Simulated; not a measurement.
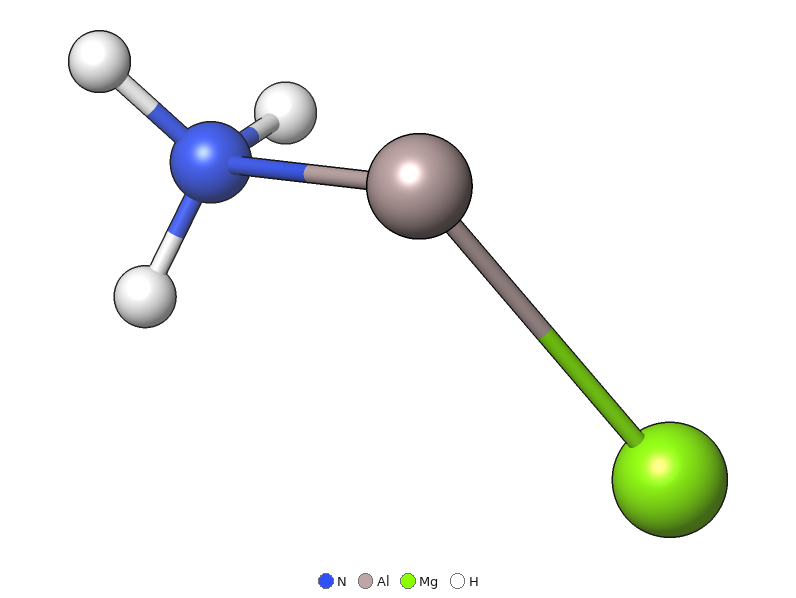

Charge 0, doublet. The computed structure is the end point of a PBE0-D4/def2-TZVP optimisation. No frequency run is at hand to confirm it as a minimum. Properties computed with UKS PBE0-D4/def2-TZVP.

Predict the main results.

The species is AlH3MgN.
- dipole moment: 4.50 D
- ⟨S²⟩ of the determinant: 0.770

Time and hardware: the PBE0-D4/def2-TZVP run behind this (6 atoms in its input) needed 54 s on 2 threads of Arm Neoverse V1. The host was shared with other jobs. The program was a development build.
